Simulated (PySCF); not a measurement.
C3H14BNSi3

```yaml
atoms:
  - { symbol: C, position_ang: [4.1355, -0.2642, 0.1544] }
  - { symbol: C, position_ang: [3.2876, -1.1374, -0.3637] }
  - { symbol: Si, position_ang: [1.4084, -0.9751, -0.2700] }
  - { symbol: Si, position_ang: [0.6691, 1.0953, 0.4642] }
  - { symbol: Si, position_ang: [-1.6212, 1.4810, 0.1947] }
  - { symbol: N, position_ang: [-1.7655, 1.4393, -1.5424] }
  - { symbol: B, position_ang: [-2.6709, 0.0410, 0.9725] }
  - { symbol: C, position_ang: [-2.8967, -1.3015, 0.1911] }
  - { symbol: H, position_ang: [5.2082, -0.3782, 0.0924] }
  - { symbol: H, position_ang: [3.7887, 0.6167, 0.6725] }
  - { symbol: H, position_ang: [3.6948, -2.0041, -0.8733] }
  - { symbol: H, position_ang: [0.9629, -2.0718, 0.6135] }
  - { symbol: H, position_ang: [0.9081, -1.3394, -1.6060] }
  - { symbol: H, position_ang: [1.4591, 2.1633, -0.1804] }
  - { symbol: H, position_ang: [1.0350, 1.2500, 1.8861] }
  - { symbol: H, position_ang: [-1.9317, 2.8515, 0.6942] }
  - { symbol: H, position_ang: [-2.6884, 1.4130, -1.9463] }
  - { symbol: H, position_ang: [-1.1938, 2.0646, -2.0878] }
  - { symbol: H, position_ang: [-3.0397, 0.0838, 2.0878] }
  - { symbol: H, position_ang: [-2.8153, -1.2196, -0.8902] }
  - { symbol: H, position_ang: [-3.8360, -1.7997, 0.4271] }
  - { symbol: H, position_ang: [-2.1087, -1.9891, 0.5073] }
```

Geometry: GFN2-xTB.

These are results of PBE0/pcSseg-1, SCF density, gas phase, non-relativistic (PySCF 2.14.0), not measurements.

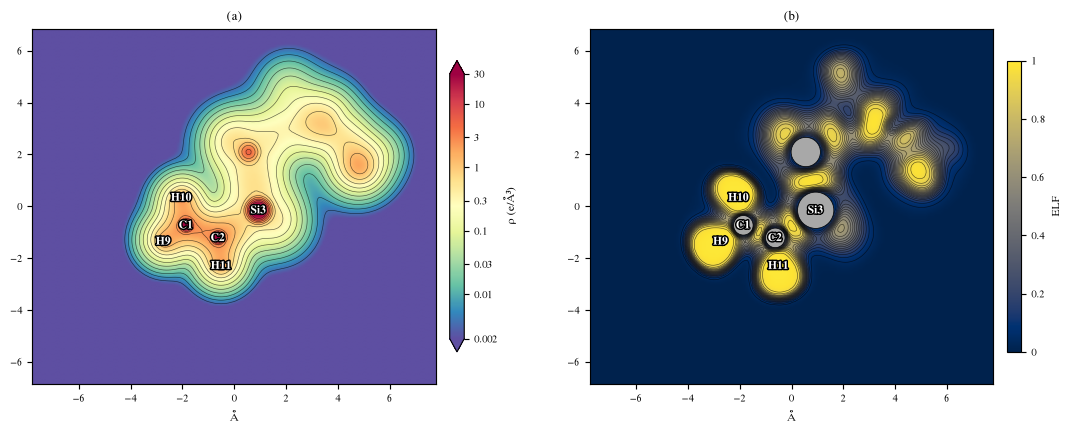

Figure 1. (a) total electron density; (b) ELF on the plane of atoms C2, C1 and H10. Grey discs cover the atomic cores in the ELF map.

**What does the map show?**

The plane passes through C, Si and H nuclei.
C–C (1.32 Å): ρ is about 2.3 e/Å³ halfway; the ELF peaks at about 0.90 between the atoms: a multiple bond.
C–Si (1.89 Å): ρ is about 0.92 e/Å³ halfway; the ELF peaks at about 0.95 between the atoms (localised, covalent bonding).

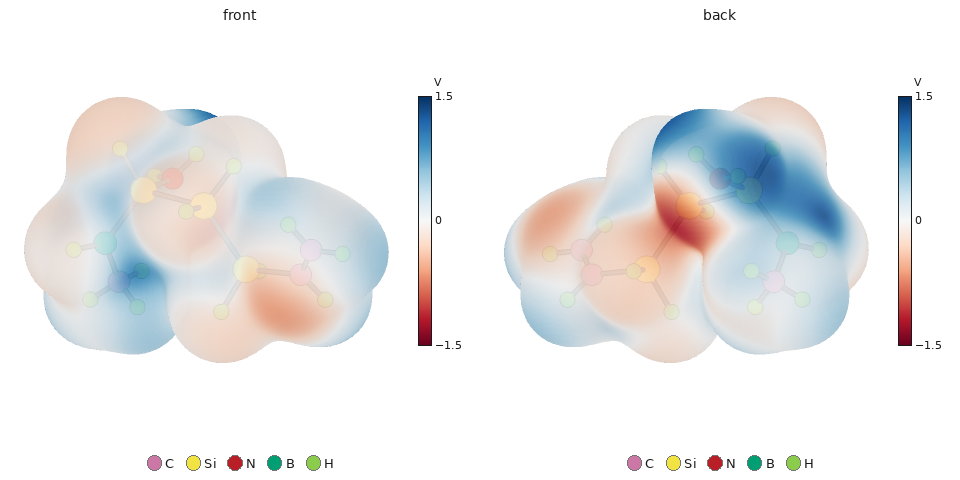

Figure 2. The molecular electrostatic potential painted on the density surface at 0.001 e/bohr³, seen from the front and from behind; red is negative and blue positive.

**Where is the surface potential most negative and most positive?**

The most negative region (about −1.1 V, or −25 kcal/mol for a unit charge) lies over N6, the most positive (about +1.3 V, or +30 kcal/mol for a unit charge) over B7, H17 and H18. N6 is a likely acceptor of a hydrogen bond.

**What dipole moment does the calculation give?**

Its dipole moment is 1.26 D.

Cost: the PBE0/pcSseg-1 NMR shielding run behind this (22 atoms in its input) needed 3.3 min of wall time on one thread of Intel Xeon at 2.5 GHz, with a peak memory of 1.1 GiB. The host was shared, so the time is rough.
